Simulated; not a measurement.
# Which metal contacts 1T-NiS2? The Schottky-Mott estimate

If a metal and one layer of 1T-NiS2 lined up by their vacuum levels alone, the barrier for electrons would be the work function less the affinity, and that for holes the ionisation energy less the work function. What does that give for common contact metals?

How it was computed: unnamed code, plane waves with PAW datasets (the program's set soft_2), PBE. Layers: cell and atoms relaxed with a dispersion term, band edges read against the vacuum level. Here the gap is 0.52 eV, the ionisation energy 5.73 eV and the affinity 5.21 eV. Metals: relaxed slabs of 7 layers at the tabulated experimental lattice constant, Fermi-Dirac smearing of 0.1 eV, Ni with spin. Labels allow 0.1 eV either way.

The runs side by side:

```
   metal  work function (eV)  barrier for electrons (eV)  barrier for holes (eV)               by the rule
Sc(0001)                3.59                       −1.62                    2.14  no barrier for electrons
 Al(111)                4.03                       −1.18                    1.70  no barrier for electrons
Hf(0001)                4.33                       −0.88                    1.40  no barrier for electrons
Ti(0001)                4.37                       −0.84                    1.36  no barrier for electrons
 Ag(111)                4.49                       −0.72                    1.24  no barrier for electrons
 Mo(110)                4.56                       −0.65                    1.17  no barrier for electrons
 Cu(111)                4.82                       −0.39                    0.91  no barrier for electrons
  W(110)                4.84                       −0.37                    0.89  no barrier for electrons
Ru(0001)                5.01                       −0.20                    0.72  no barrier for electrons
 Ni(111)                5.06                       −0.15                    0.67  no barrier for electrons
 Pd(111)                5.24                        0.03                    0.49    at the conduction edge
 Au(111)                5.27                        0.06                    0.46    at the conduction edge
 Pt(111)                5.71                        0.50                    0.02       at the valence edge
```

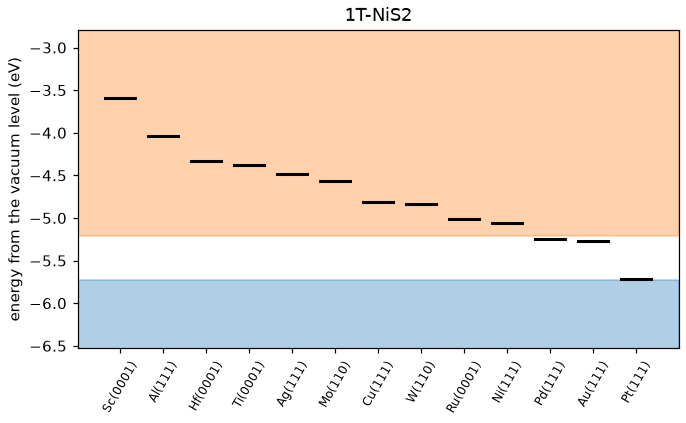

Fermi levels of the metals (black) against the layer's valence band (blue) and conduction band (orange).

**Answer.** By the rule the Fermi level lies over the conduction edge for 10, inside the gap for 3 and under the valence edge for 0 of the 13 metals. The middle of the gap lies 5.47 eV under the vacuum level: metals with a smaller work function favour electrons, those with a larger one holes. Worked for Cu(111): 4.82 − 5.21 = −0.39 eV and 5.73 − 4.82 = 0.91 eV, which add up to the gap, 0.52 eV.

Caveats: This is the limit without any interaction. A real contact lowers the metal's work function by compressing its electron tail, moves charge and can pin the Fermi level, so barriers at bonded contacts depend far less on the metal; van der Waals contacts come nearer to the rule. The layer is built from a prototype, and its stability was not tested. PBE gaps usually lie under quasiparticle gaps, which makes the two barriers together too small, and a missing barrier can be an artefact of that. Spin-orbit coupling is left out. The table is a selection: not every member that was run is listed.

Wall times in the study that this comes from, which may hold more runs than are used here, on shared hosts:

| run | level | formula | atoms | k-mesh | cutoff | hardware | runs | wall time |
| --- | --- | --- | --- | --- | --- | --- | --- | --- |
| cell relaxation | PBE-D3(BJ) | NiS2 | 3 | 12×12×1 | 420 eV | 2 threads of Arm Neoverse N1 | 1 | 79 s |
| SCF, bands and DOS | PBE-D3(BJ) | NiS2 | 3 | 18×18×1 | 420 eV | 2 threads of Arm Neoverse N1 | 2 | 55 to 59 s each |
| SCF and bands | PBE-D3(BJ) | NiS2 | 3 | 18×18×1 | 420 eV | 2 threads of Arm Neoverse N1 | 4 | 36 to 38 s each |
| relaxation of atoms | PBE-D3(BJ) | NiS2 | 3 | 12×12×1 | 420 eV | 2 threads of Arm Neoverse N1 | 2 | 22 to 25 s each |
| SCF | PBE | Sc | 7 | 14×14×1 | 420 eV to 1350 eV | 2 threads of Intel Xeon 6975P-C (Granite Rapids) | 3 | 40 s to 3.2 min each |
| SCF | LDA | Sc | 7 | 14×14×1 | 420 eV to 1061.2 eV | 2 threads of Intel Xeon 6975P-C (Granite Rapids) | 2 | 42 s to 3.1 min each |
| SCF | PBEsol | Sc | 7 | 14×14×1 | 420 eV | 2 threads of Intel Xeon 6975P-C (Granite Rapids) | 1 | 42 s |
| SCF | RPBE | Sc | 7 | 14×14×1 | 420 eV | 2 threads of Intel Xeon 6975P-C (Granite Rapids) | 1 | 43 s |
| SCF | r2SCAN | Sc | 7 | 14×14×1 | 500 eV | 2 threads of Intel Xeon 6975P-C (Granite Rapids) | 1 | 67 s |
| relaxation of atoms | PBE | Sc | 7 | 14×14×1 | 420 eV | 2 threads of Intel Xeon 6975P-C (Granite Rapids) | 1 | 50 s |
| SCF | PBE | Al | 7 | 16×16×1 | 420 eV to 570 eV | 2 threads of Arm Neoverse V2 | 3 | 8.6 to 12 s each |
| SCF | LDA | Al | 7 | 16×16×1 | 420 eV to 598.7 eV | 2 threads of Arm Neoverse V2 | 2 | 8.1 to 12 s each |
| SCF | PBEsol | Al | 7 | 16×16×1 | 420 eV | 2 threads of Arm Neoverse V2 | 1 | 7.6 s |
| SCF | RPBE | Al | 7 | 16×16×1 | 420 eV | 2 threads of Arm Neoverse V2 | 1 | 7.6 s |
| SCF | r2SCAN | Al | 7 | 16×16×1 | 500 eV | 2 threads of Arm Neoverse V2 | 1 | 16 s |
| relaxation of atoms | PBE | Al | 7 | 16×16×1 | 420 eV | 2 threads of Arm Neoverse V2 | 1 | 13 s |
| SCF | PBE | Hf | 7 | 15×15×1 | 420 eV to 1230 eV | 4 threads of Intel Xeon 6975P-C (Granite Rapids) | 3 | 51 s to 2.9 min each |
| SCF | LDA | Hf | 7 | 15×15×1 | 420 eV to 789.1 eV | 4 threads of Intel Xeon 6975P-C (Granite Rapids) | 2 | 45 to 48 s each |
| SCF | PBEsol | Hf | 7 | 15×15×1 | 420 eV | 4 threads of Intel Xeon 6975P-C (Granite Rapids) | 1 | 49 s |
| SCF | RPBE | Hf | 7 | 15×15×1 | 420 eV | 4 threads of Intel Xeon 6975P-C (Granite Rapids) | 1 | 49 s |
| SCF | r2SCAN | Hf | 7 | 15×15×1 | 500 eV | 4 threads of Intel Xeon 6975P-C (Granite Rapids) | 1 | 85 s |
| relaxation of atoms | PBE | Hf | 7 | 15×15×1 | 420 eV | 4 threads of Intel Xeon 6975P-C (Granite Rapids) | 1 | 2.8 min |
| SCF | PBE, spin-orbit | Hf | 7 | 15×15×1 | 420 eV | 4 threads of Intel Xeon 6975P-C (Granite Rapids) | 1 | 5.3 min |
| SCF | PBE | Ti | 7 | 16×16×1 | 420 eV to 1230 eV | 2 threads of Arm Neoverse N1 | 3 | 63 s to 7.6 min each |
| SCF | LDA | Ti | 7 | 16×16×1 | 420 eV to 1142.9 eV | 2 threads of Arm Neoverse N1 | 2 | 63 s to 6.5 min each |
| SCF | PBEsol | Ti | 7 | 16×16×1 | 420 eV | 2 threads of Arm Neoverse N1 | 1 | 62 s |
| SCF | RPBE | Ti | 7 | 16×16×1 | 420 eV | 2 threads of Arm Neoverse N1 | 1 | 60 s |
| SCF | r2SCAN | Ti | 7 | 16×16×1 | 500 eV | 2 threads of Arm Neoverse N1 | 1 | 2.1 min |
| relaxation of atoms | PBE | Ti | 7 | 16×16×1 | 420 eV | 2 threads of Arm Neoverse N1 | 1 | 3.1 min |
| SCF | PBE | various | 7 | 16×16×1 to 18×18×1 | 420 eV to 1800 eV | 4 threads of Arm Neoverse N1 | 24 | 37 s to 23 min each |
| SCF | LDA | various | 7 | 16×16×1 to 18×18×1 | 420 eV to 1251.7 eV | 4 threads of Arm Neoverse N1 | 16 | 36 s to 5.9 min each |
| SCF | PBEsol | various | 7 | 16×16×1 to 18×18×1 | 420 eV | 4 threads of Arm Neoverse N1 | 8 | 37 s to 1.7 min each |
| SCF | RPBE | various | 7 | 16×16×1 to 18×18×1 | 420 eV | 4 threads of Arm Neoverse N1 | 8 | 36 s to 1.7 min each |
| SCF | r2SCAN | various | 7 | 16×16×1 to 18×18×1 | 500 eV | 4 threads of Arm Neoverse N1 | 8 | 73 s to 3.1 min each |
| relaxation of atoms | PBE | various | 7 | 16×16×1 to 18×18×1 | 420 eV | 4 threads of Arm Neoverse N1 | 8 | 82 s to 4.4 min each |
| SCF | PBE, spin-orbit | various | 7 | 16×16×1 to 17×17×1 | 420 eV | 4 threads of Arm Neoverse N1 | 7 | 4.8 to 13 min each |
| SCF | PBE, spin-polarised | Ni | 7 | 19×19×1 | 420 eV to 1400 eV | 4 threads of Arm Neoverse N1 | 2 | 2.9 to 15 min each |
| SCF | LDA, spin-polarised | Ni | 7 | 19×19×1 | 420 eV to 1333.4 eV | 4 threads of Arm Neoverse N1 | 2 | 3.7 to 14 min each |
| SCF | PBEsol, spin-polarised | Ni | 7 | 19×19×1 | 420 eV | 4 threads of Arm Neoverse N1 | 1 | 2.9 min |
| SCF | RPBE, spin-polarised | Ni | 7 | 19×19×1 | 420 eV | 4 threads of Arm Neoverse N1 | 1 | 2.8 min |
| SCF | r2SCAN, spin-polarised | Ni | 7 | 19×19×1 | 500 eV | 4 threads of Arm Neoverse N1 | 1 | 34 min |
| relaxation of atoms | PBE, spin-polarised | Ni | 7 | 19×19×1 | 420 eV | 4 threads of Arm Neoverse N1 | 1 | 4.9 min |

[Logs are printed without paths, hosts, clocks, repeated set-up lines and the standing remarks that a program may print on its own settings, such as how far it seeks lower states.]
